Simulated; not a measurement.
# GeSe2 (model cell, started as fluorite): phonon inputs changed, part 2 of 2

Aim: a phonon run on GeSe2 (model cell, started as fluorite) at the usual settings, then tests of other inputs against it.

DFT PBE, scalar-relativistic, plane waves, PAW; PAW set soft_1.

So far, highest frequency on the path or at a solved wavevector (cm⁻¹): step 3 (response at finite wavevector) 104.

The structure was built from a prototype and need not be the compound's stable phase.

### Step 4. Test: another q mesh

The change under test: another q mesh. The response couples k to k + q. Against the base run the input also has a cap on SCF iterations.

Input file input.yaml:

```yaml
crystal:
  lattice:
    - [0.0, 3.2996480438, 3.2996480438]
    - [3.2996480438, 0.0, 3.2996480438]
    - [3.2996480438, 3.2996480438, 0.0]
  atoms:
    - { symbol: Ge, position: [0.0, 0.0, 0.0] }
    - { symbol: Se, position: [0.25, 0.25, 0.25] }
    - { symbol: Se, position: [0.75, 0.75, 0.75] }
kpoints:
  mp_grid: { grid: [12, 12, 12] }
hamiltonian:
  xc: pbe
  pseudopotentials: { kind: paw, paw: { folder: soft_1 } }
scf:
  occupations: { method: methfessel_paxton, width: 0.2 }
  max_iter: 90
output:
  eigenvalues: true
phonons:
  method: dfpt
  qmesh: [5, 5, 5]
  temperatures: { t_max: 1000, t_step: 50 }
  qpath:
    path:
      - [[0.0, 0.0, 0.0], [0.5, 0.0, 0.5], [0.625, 0.25, 0.625]]
      - [[0.375, 0.375, 0.75], [0.0, 0.0, 0.0], [0.5, 0.5, 0.5], [0.5, 0.25, 0.75], [0.5, 0.0, 0.5]]
    npoints: 10
```

On the command line:

```console
$ dft run input.yaml --threads 4 --pin off --max-ram 10240MiB --backend cpu --events-out ev --progress --plain --runs-dir out
```

Numbers of over 12 decimals in the logs are rounded to 6 here.

Output:

```text
Warning: phonons: the dynamical matrix that this run interpolates holds no multipole term above the dipole-dipole one, and a site of this crystal is no centre of inversion, so its interpolated transverse optical and acoustic branches and sound speeds can stay off near Gamma, and the density of states and the thermodynamics with them. What a run solves at a wave vector of phonons.qpoints, Gamma apart, where the deck admits one, is free of this, and under fd what a larger phonons.supercell samples
Warning: the 12x12x12 k mesh does not hold 124 of the 125 requested q, among them q = (0, 0, 0.2) of phonons.qmesh (the mesh's divisions times q: (0, 0, 2.400000)), which it misses, and the deck smears. If the converged state has partly filled bands (fractional occupations, or a band filled at one k or k + q and empty at another: a metal; a gapped crystal whose smearing reaches a band edge, as Fermi-Dirac does for a gap under about twenty widths; or one whose k mesh leaves the Fermi level beyond a band edge at some k + q) the run will refuse this, after the SCF or at the pair pass of the first q whose k + q partners show such bands. [rest of the remark cut]
Warning: the 12x12x12 k mesh does not hold 124 of the 125 requested q, among them q = (0, 0, 0.2) of phonons.qmesh (the mesh's divisions times q: (0, 0, 2.400000)), which it misses. Where each spin channel of the converged state fills one whole number of bands, its own, at every k and k + q (a gapped crystal under scf.occupations.method: fixed, without spin polarisation, is such a state), the run solves such a q all  [...]
zone centre: on kpoints.mp_grid the ground state, and the responses unless they are solved on pairs of k-points, stand on 163 of the mesh's 1728 k-points, reduced under 8 symmetry operations, with k and −k counted as one. Each operation leaves every solved displacement unchanged or reverses it
Engine: dft, aarch64-unknown-linux-gnu
Pseudopotentials: kind: paw
Pseudopotential: Ge, paw, valence charge 14, recommended cutoff 420 eV (normal), soft_1/Ge.paw
Pseudopotential: Se, paw, valence charge 16, recommended cutoff 420 eV (normal), soft_1/Se.paw
Functional definition: PBE
  parameter kappa = 0.804
  parameter beta = 0.066725
  exchange = pbe_x(kappa = kappa, mu = beta*pi^2/3)
  correlation = pbe_c(beta = beta)
Crystal: 3 atoms, lattice volume = 71.851 Å³
Basis set: ecut = 420 eV (smoothed over ±3.0 %; plane waves to 437.0 eV, density to 1747.9 eV), 1459 PW (Γ), exchange–correlation on 64×64×64 points (8 copies of the dense FFT grid, shifted against one another)
Bands: 28, of which v1, the nominal top of the filled ones, is band 23 counted from 1 (22 counted from 0)
Symmetry: 48 space group operations
k-points: 163 of 1728 (irreducible under 8 space group operations, time reversal used)
[...]
SCF 1 converged in 10 iterations: F = -15232.369842 eV  dr2 = 4.77e-13
[...]
k-points: 72 of 1728
[...]
eigensolver tolerance schedule: the retry pair's looser diagonalisation over-reported the residual by 270315.19 of it (diagonalisation noise at an unbounded share of the residual, at the tolerance the schedule requests for it); recorded, not acted on — ethr = c·dr2/N_el stays at c = 1.0e-1
[...]
SCF 2 converged in 5 iterations: F = -15232.369842 eV  dr2 = 3.47e-12
phonons: the bands overlap, so this run is a metal and interpolates without the dipole-dipole term. If the crystal is really an insulator or semiconductor, its LO-TO splitting is missing
DFPT response loops at Γ: preconditioner auto → Kerker (q_TF=auto, 2.533 Å⁻¹) (partly filled bands, converged f_vac=0.085); β = 1.00, the filter's whole step (`scf.mixing.beta` (0.50) is not read by the response loops under this deck's `scf.mixing.preconditioner`; to damp them name `kerker` or `kerker_dos`, under which they read `scf.mixing.beta`, and type it under 1.00, their step now; both keys bind the ground state too); Broyden in place of MSR1
Step failed. What follows is not a result of the run: it is the report of the last solve that finished, which converged after 10 SCF iterations.
Free energy (F): -15232.369842 eV
Harris-Foulkes:  -15232.369842 eV  (|F-HF|=3.64e-12)
Internal energy: -15232.369134 eV  (E = F + TS)
E sigma→0 (E₀):  -15232.369665 eV
Entropy (-TS):   -0.000708 eV (-0.236 meV/atom)
Fermi energy:    7.767938 eV
--- Per-component energies (eV) ---
  E_band       = -931.555842
  E_kinetic    = 309.244223
  E_local      = -7364.339254  (includes V_loc(G=0)·N_el)
  E_nonlocal   = -494.957851
  E_hartree    = 3759.939378
  E_xc         = -240.625137
  E_vxc        = -243.868181  (∫ρ·V_xc dr)
  E_paw        = -6267.523113  (= ΣΔE_a)
  E_vpaw       = -657.512966  (= ΣTr[D̂ρ^β])
  E_aug_tail   = -0.000552  (compensation charges beyond the density's cutoff)
  E_ewald      = -4934.106826
  E_smearing   = -0.000708  (= −TS)
  E_closure    = -0.000000  (closes the sum)
  Σ components = -15232.369842   (vs F -15232.369842, Δ=0.00e0)
--- Band table (eV; the first three rows and the last of 163) ---
  k-point 0: bands = [... 19 lower, 4.8226, 4.8226, 6.3121, 6.3121, 6.3121, 9.7973, 9.7973, 9.7973, ... 1 higher]
  k-point 1: bands = [... 19 lower, 4.7887, 4.7887, 6.2915, 6.2915, 6.7565, 9.8042, 9.8494, 9.8494, ... 1 higher]
  k-point 2: bands = [... 19 lower, 4.7087, 4.7087, 6.2113, 6.2113, 7.5253, 9.9898, 10.0444, 10.0444, ... 1 higher]
  k-point 162: bands = [... 19 lower, 4.9553, 4.9553, 6.9502, 8.5051, 8.6891, 10.8813, 12.1042, 12.1042, ... 1 higher]
End of that report.
Error: the 12x12x12 k mesh cannot serve 124 of the 125 requested q, among them q = (0, 0, 0.2) of phonons.qmesh (the mesh's divisions times q: (0, 0, 2.400000)), which it misses, and this state has partly filled bands (fractional occupations, or a band filled at one k or k + q and empty at another: a metal; a gapped crystal whose smearing reaches a band edge, as Fermi-Dirac does for a gap under about twenty widths; or one whose k mesh leaves the Fermi level beyond a band edge at some k + q). For such a state the DFPT dynamical matrix is right only where every k + q is again a mesh point; [rest of the remark cut]
```

It took 11 s on 4 threads of Arm Neoverse V2, shared host; peak memory 1.1 GiB.

The run ended with an error after its SCF cycle had converged; no result of it is taken.

The fault put into the input: a q mesh that the k mesh doesn't hold.

### Step 5. Test: shifted k mesh

The change under test: shifted k mesh. A shifted mesh samples other points and can lower the symmetry. Against the base run the input also has a 2×2×2 q mesh.

Edit input.yaml of step 4 so:

```diff
@@ -10,3 +10,3 @@
 kpoints:
-  mp_grid: { grid: [12, 12, 12] }
+  mp_grid: { grid: [12, 12, 12], shift: [0.5, 0.5, 0.5] }
 hamiltonian:
@@ -16,3 +16,2 @@
   occupations: { method: methfessel_paxton, width: 0.2 }
-  max_iter: 90
 output:
@@ -21,3 +20,3 @@
   method: dfpt
-  qmesh: [5, 5, 5]
+  qmesh: [2, 2, 2]
   temperatures: { t_max: 1000, t_step: 50 }
```

Output:

```text
Warning: crystal.symmetry: narrowed to the stabiliser of the k-point mesh — unitary ops 48 → 12; excluded 36 operations that carry a point of the 12×12×12 mesh (shift [0.5, 0.5, 0.5]) off the mesh (the run samples exactly the mesh kpoints.mp_grid names, as under crystal.symmetry.detect: false, and its converged state has the mesh's symmetry, not the crystal's; ε∞, the Born charges and the force constants of a linear  [...]
[...]
Crystal: 3 atoms, lattice volume = 71.851 Å³
Basis set: ecut = 420 eV, 1411 PW (Γ), exchange–correlation on 64×64×64 points (8 copies of the dense FFT grid, shifted against one another)
Bands: 28, of which v1, the nominal top of the filled ones, is band 23 counted from 1 (22 counted from 0)
Symmetry: 12 space group operations
k-points: 182 of 1728
[...]
SCF iter   1: F=—  HF=-15232.723389 eV  |F-HF|=—  |Δ(HF+E_count)|=         —  Δρ=2.99e-2  dr2=1.07e0  ethr=3.10e-3  ⟨swp⟩=5.5  Hψ=19683  notcnv=0
[...]
SCF iter  10: F=-15232.370899 eV  HF=-15232.370899 eV  |F-HF|=3.64e-12  |Δ(HF+E_count)|=  1.09e-11  S|Δr|=    0.00e0  Δρ=6.07e-8  dr2=3.71e-12  ethr=1.00e-12  ⟨swp⟩=5.4  Hψ=23280  notcnv=0
SCF 1 converged in 10 iterations: F = -15232.370899 eV  dr2 = 3.71e-12
[...]
Symmetry: 48 space group operations
k-points: 72 of 1728
[...]
SCF iter   7: F=-15232.369853 eV  HF=-15232.369853 eV  |F-HF|=3.64e-12  |Δ(HF+E_count)|=  7.28e-12  S|Δr|=    0.00e0  Δρ=1.99e-8  dr2=5.60e-13  ethr=1.00e-12  ⟨swp⟩=2.6  Hψ=3412  notcnv=0
SCF 2 converged in 7 iterations: F = -15232.369853 eV  dr2 = 5.60e-13
[...]
WARN: eigensolver did not converge in 5 slots of this pass, the one above among them; of largest residual over every band (k=154): 1 band(s) unlocked (lowest unlocked band 27, counted from 0; max residual 4.69e-5 eV among the unlocked bands, 4.69e-5 eV over every band); of lowest unlocked band (k=3): band 27
[...]
SCF converged after 10 iterations
[...]
Free energy (F): -15232.370899 eV
[...]
Internal energy: -15232.372865 eV  (E = F + TS)
E sigma→0 (E₀):  -15232.371391 eV
Entropy (-TS):   0.001965 eV (0.655 meV/atom)
Fermi energy:    7.774593 eV
[...]
--- Band table (eV; the first three rows and the last of 182) ---
  k-point 0: bands = [... 19 lower, 4.8131, 4.8131, 6.3075, 6.3075, 6.4402, 9.7958, 9.8095, 9.8095, ... 1 higher]
  k-point 1: bands = [... 19 lower, 4.6937, 4.8893, 6.1384, 6.5018, 6.8774, 9.7582, 9.8141, 10.0189, ... 1 higher]
  k-point 2: bands = [... 19 lower, 4.6305, 4.8856, 5.9613, 6.4812, 7.6119, 9.9830, 9.9875, 10.3401, ... 1 higher]
  k-point 181: bands = [... 19 lower, 4.3598, 4.8422, 5.8960, 6.2749, 8.4053, 11.6065, 11.7671, 12.8022, ... 1 higher]
[...]
ASR residual: 7.849e-5 → 0.000e0 eV/Å²; symmetrization residual: 5.725e-6 eV/Å²
  The mean over the crystal's operations that its state keeps, some of which do not keep the k mesh, moved the zone centre's force constants by up to 8.553e-3 eV/Å²
  ASR residual per site (eV/Å²): 7.85e-5 4.48e-6 4.48e-6
  Γ frequencies (cm⁻¹): 0.00 0.00 0.00 65.70 65.70 65.70 92.62 92.62 92.62
--- Phonons (arbitrary-q DFPT): 4 irreducible q on the 2×2×2 mesh ---
[...]
interpolated dispersion: 62 rows × 9 modes
[...]
```

It took 7 min on 4 threads; peak memory 4 GiB.

This step gave:

- sum-rule residual before enforcement: 7.85e-5 eV/Å²
- lowest frequency on the path: -121.7 cm⁻¹
- highest frequency on the path or at a solved wavevector: 98.91 cm⁻¹
- highest optical mode at the zone centre (no LO-TO term): 92.62 cm⁻¹
- lowest optical zone-centre mode: 65.7 cm⁻¹
- lowest mode on the q mesh (acoustic modes at Γ apart): -121.7 cm⁻¹

Frequencies (cm⁻¹) solved at each irreducible wavevector; negative means imaginary. Frequencies by wavevector, by row:

```csv
q in reciprocal lattice units,star,mode 1,mode 2,mode 3,mode 4,mode 5,mode 6,mode 7,mode 8,mode 9
0 0 0,1,0,0,0,65.7,65.7,65.7,92.6,92.6,92.6
0 0 -0.5,3,-85,-52.9,-52.9,-47.6,62.4,62.4,65.5,65.5,75.5
0 -0.5 -0.5,3,-121.7,-37.4,-37.4,14.3,14.3,53.6,71.3,71.3,98.9
-0.5 -0.5 -0.5,1,-85,-52.9,-52.9,-47.6,62.4,62.4,65.5,65.5,75.5
```

Patterns of degenerate modes are one choice out of their space. Modes at Γ, with each element's share of the kinetic energy:

```csv
mode,frequency (cm⁻¹),symmetry,Ge %,Se %
1,0.0,acoustic,31,69
2,0.0,acoustic,31,69
3,0.0,acoustic,31,69
4,65.7,T1u,69,31
5,65.7,T1u,68,32
6,65.7,T1u,69,31
7,92.6,T2g,0,100
8,92.6,T2g,0,100
9,92.6,T2g,0,100
```

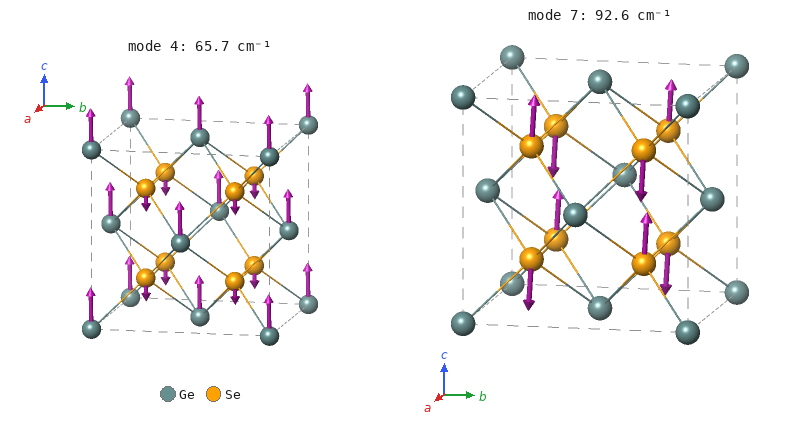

Displacement patterns of modes 4 and 7 at Γ; arrows are exaggerated. Some periodic images of atoms are drawn too.

With shifted k mesh the modes at Γ move by up to 4.3 cm⁻¹.

### Step 6. Test: Fermi-Dirac smearing 0.025 eV

The change under test: Fermi-Dirac smearing 0.025 eV. Smearing changes how the states near the Fermi level or the gap screen a displacement. Against the base run the input also has a 2×2×2 q mesh.

Edit input.yaml of step 5 so:

```diff
@@ -10,3 +10,3 @@
 kpoints:
-  mp_grid: { grid: [12, 12, 12], shift: [0.5, 0.5, 0.5] }
+  mp_grid: { grid: [12, 12, 12] }
 hamiltonian:
@@ -15,3 +15,3 @@
 scf:
-  occupations: { method: methfessel_paxton, width: 0.2 }
+  occupations: { method: fermi_dirac, width: 0.025 }
 output:
```

Output:

```text
[...]
Crystal: 3 atoms, lattice volume = 71.851 Å³
Basis set: ecut = 420 eV, 1411 PW (Γ), exchange–correlation on 64×64×64 points (8 copies of the dense FFT grid, shifted against one another)
Bands: 28, of which v1, the nominal top of the filled ones, is band 23 counted from 1 (22 counted from 0)
Symmetry: 48 space group operations
k-points: 72 of 1728
[...]
SCF iter   1: F=—  HF=-15232.724152 eV  |F-HF|=—  |Δ(HF+E_count)|=         —  Δρ=2.99e-2  dr2=1.06e0  ethr=3.10e-3  ⟨swp⟩=6.7  Hψ=8277  notcnv=0
[...]
SCF iter  10: F=-15232.371050 eV  HF=-15232.371050 eV  |F-HF|=1.82e-12  |Δ(HF+E_count)|=  1.27e-11  Δρ=4.38e-8  dr2=1.42e-12  ethr=1.00e-12  ⟨swp⟩=6.4  Hψ=9499  notcnv=0
SCF 1 converged in 10 iterations: F = -15232.371050 eV  dr2 = 1.42e-12
[...]
SCF iter   3: F=-15232.371050 eV  HF=-15232.371050 eV  |F-HF|=1.82e-12  |Δ(HF+E_count)|=  1.46e-11  Δρ=1.07e-7  dr2=3.64e-12  ethr=1.00e-12  ⟨swp⟩=2.3  Hψ=5690  notcnv=0
SCF 2 converged in 3 iterations: F = -15232.371050 eV  dr2 = 3.64e-12
[...]
SCF converged after 10 iterations
Free energy (F): -15232.371050 eV
[...]
Internal energy: -15232.363335 eV  (E = F + TS)
E sigma→0 (E₀):  -15232.367193 eV
Entropy (-TS):   -0.007715 eV (-2.572 meV/atom)
Fermi energy:    7.762922 eV
[...]
--- Band table (eV; the first three rows and the last of 72) ---
  k-point 0: bands = [... 19 lower, 4.8214, 4.8214, 6.3117, 6.3117, 6.3117, 9.7970, 9.7970, 9.7970, ... 1 higher]
  k-point 1: bands = [... 19 lower, 4.7876, 4.7876, 6.2911, 6.2911, 6.7560, 9.8040, 9.8492, 9.8492, ... 1 higher]
  k-point 2: bands = [... 19 lower, 4.7077, 4.7077, 6.2107, 6.2107, 7.5246, 9.9897, 10.0443, 10.0443, ... 1 higher]
  k-point 71: bands = [... 19 lower, 4.9545, 4.9545, 6.9498, 8.5036, 8.6876, 10.8814, 12.1045, 12.1045, ... 1 higher]
[...]
ASR residual: 6.819e-5 → 0.000e0 eV/Å²; symmetrization residual: 1.499e-6 eV/Å²
  ASR residual per site (eV/Å²): 4.60e-5 6.82e-5 6.82e-5
  Γ frequencies (cm⁻¹): 0.00 0.00 0.00 63.83 63.83 63.83 69.42 69.42 69.42
--- Phonons (arbitrary-q DFPT): 3 irreducible q on the 2×2×2 mesh ---
[...]
interpolated dispersion: 62 rows × 9 modes
[...]
```

It took 2.2 min on 4 threads; peak memory 2.3 GiB; 8.5 min of CPU time.

Numbers from this step:

| Property | Result |
| --- | --- |
| sum-rule residual before enforcement | 6.82e-5 eV/Å² |
| lowest frequency on the path | -120.8 cm⁻¹ |
| highest frequency on the path or at a solved wavevector | 91.6 cm⁻¹ |
| highest optical mode at the zone centre (no LO-TO term) | 69.42 cm⁻¹ |
| lowest optical zone-centre mode | 63.83 cm⁻¹ |
| lowest mode on the q mesh (acoustic modes at Γ apart) | -120.8 cm⁻¹ |

Frequencies (cm⁻¹) solved at each irreducible wavevector; negative means imaginary. Frequencies by wavevector, by row:

```
q in reciprocal lattice units  star  mode 1  mode 2  mode 3  mode 4  mode 5  mode 6  mode 7  mode 8  mode 9
                        0 0 0     1       0       0       0    63.8    63.8    63.8    69.4    69.4    69.4
                     0 0 -0.5     4   -91.4   -68.1   -55.6   -55.6    51.6    51.6    54.9    54.9    74.7
                  0 -0.5 -0.5     3  -120.8   -38.9   -38.9   -29.7   -29.7    48.9    55.1    55.1    91.6
```

Patterns of degenerate modes are one choice out of their space. The modes at Γ (shares of kinetic energy by element, %):

| mode | frequency (cm⁻¹) | symmetry | Ge % | Se % |
| --- | --- | --- | --- | --- |
| 1 | 0.0 | acoustic | 31 | 69 |
| 2 | 0.0 | acoustic | 31 | 69 |
| 3 | 0.0 | acoustic | 31 | 69 |
| 4 | 63.8 | T2g | 0 | 100 |
| 5 | 63.8 | T2g | 0 | 100 |
| 6 | 63.8 | T2g | 0 | 100 |
| 7 | 69.4 | T1u | 69 | 31 |
| 8 | 69.4 | T1u | 69 | 31 |
| 9 | 69.4 | T1u | 68 | 32 |

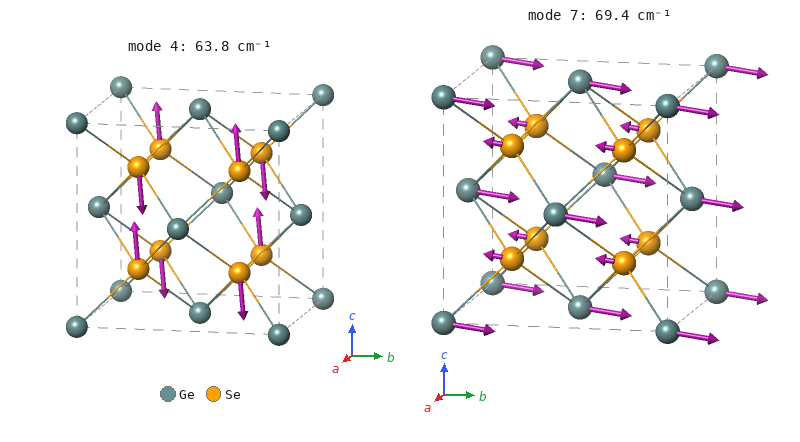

Displacement patterns of modes 4 and 7 at Γ; arrows are exaggerated. Some periodic images of atoms are drawn too.

With Fermi-Dirac smearing 0.025 eV the modes at Γ move by up to 24.5 cm⁻¹.

For the highest frequency on the path or at a solved wavevector, step 5 gave 98.9 cm⁻¹; this run, with occupations Fermi-Dirac and smearing width 0.025 eV, gives 91.6 cm⁻¹ (-7 %).

### Step 7. Results

```json
{"highest optical mode at the zone centre (no LO-TO term), base": "88.3 cm⁻¹", "lowest optical zone-centre mode, base": "68.6 cm⁻¹", "highest optical mode at the zone centre (no LO-TO term), shifted k mesh": "92.6 cm⁻¹", "lowest optical zone-centre mode, shifted k mesh": "65.7 cm⁻¹", "highest optical mode at the zone centre (no LO-TO term), Fermi-Dirac smearing 0.025 eV": "69.4 cm⁻¹", "lowest optical zone-centre mode, Fermi-Dirac smearing 0.025 eV": "63.8 cm⁻¹"}
```

Of the tests that ran, the largest move (24.5 cm⁻¹) comes with Fermi-Dirac smearing 0.025 eV. With another q mesh the run ended with an error: a q mesh that the k mesh doesn't hold. With shifted k mesh the modes at Γ move by up to 4.3 cm⁻¹. With Fermi-Dirac smearing 0.025 eV the modes at Γ move by up to 24.5 cm⁻¹. The base run itself has imaginary modes: it ran to its end, but the structure is not a minimum. With no gap, or one that is small against the smearing, the frequencies hang on the k mesh and the smearing, most of all near Kohn anomalies. The starting cell was built on a prototype and not taken from a measurement, so the phase need not exist. These are harmonic frequencies at zero temperature: anharmonic shifts, linewidths and thermal expansion are left out.

[Logs are printed without paths, hosts, clocks, repeated set-up lines and the standing remarks that a program may print on its own settings, such as how far it seeks lower states.]

[Hosts, paths, dates, database ids (printed as entryN), source tags and the programs' standing remarks are cut or masked in the printed files.]
